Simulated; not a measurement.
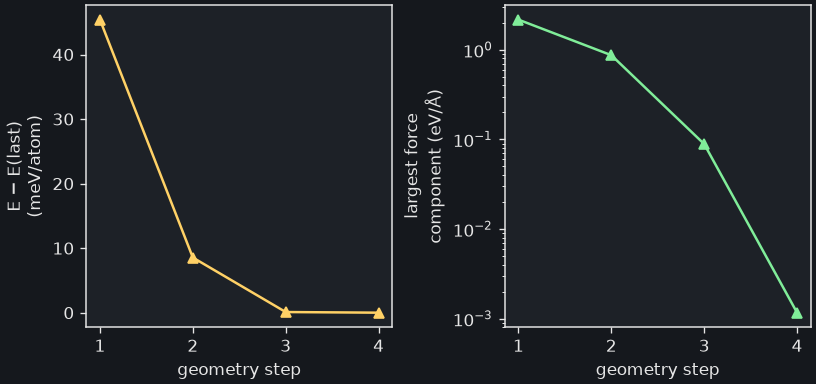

History of a geometry optimisation. Only the atoms move.

- system: HS (2 atoms in the cell)
- method: DFT PBEsol, scalar-relativistic, plane waves, PAW; cutoff 420 eV, 1×1×1 k-mesh, Gaussian smearing of 0.005 eV, collinear spins

### How did it end, and what did it gain?

The optimisation met its thresholds at geometry 4, counting the start as the first. The energy fell by about 45 meV/atom from the first step to the last. The largest force component goes from about 2.2 eV/Å at the start to 1.2 × 10⁻³ eV/Å at the end.

Cost: the PBEsol relaxation behind this (2 atoms in its input) took 58 s of wall time on 4 threads (processor not recorded). The program was a development build.
